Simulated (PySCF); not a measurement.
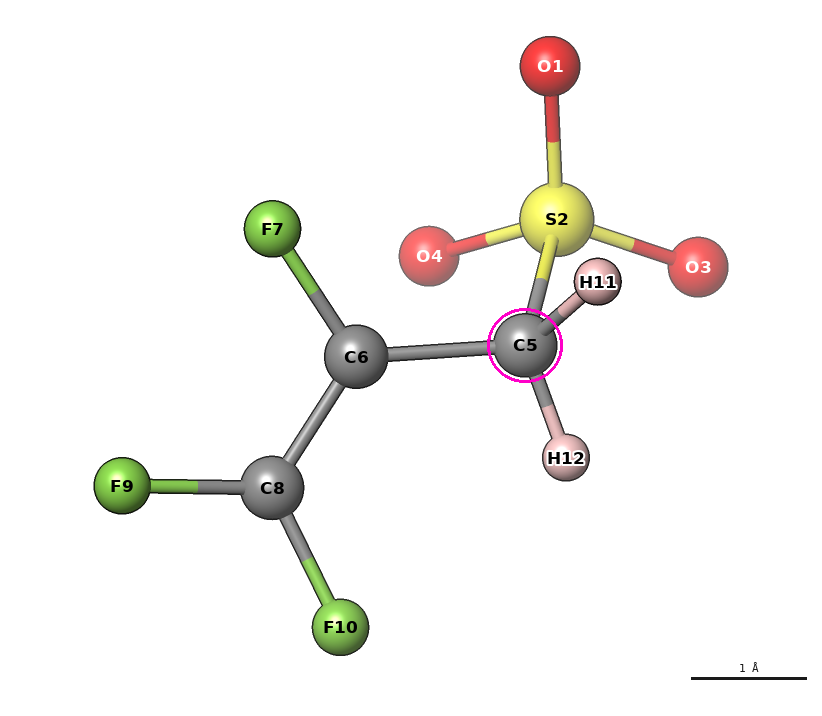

Orthographic view. Atoms fade into the background with distance from the viewer. Charge −1, singlet. Geometry: a frame of a GFN2-xTB molecular-dynamics simulation, not a minimum.

Q: Name the neighbours of the circled atom.

A: The circled atom is C5; it is bonded to S2, C6, H11, H12.

Q: Which two atoms are farthest apart in space?

A: O3 and F9, 6.05 Å.

Q: What is the shortest path along bonds from the circled atom to F9?

A: C5–C6–C8–F9, 3 bonds; through space the two are 3.77 Å apart.

Q: Of S2 and C5, which is nearer the viewer?

A: C5; the bond to S2 points away from the viewer, so it looks shorter than its 1.92 Å.

The PBE0/pcSseg-1 NMR shielding run behind this (12 atoms in its input) took 51 s on one thread of Arm Neoverse N1, with a peak memory of 0.83 GiB. The host was shared with other jobs, which can slow a run.
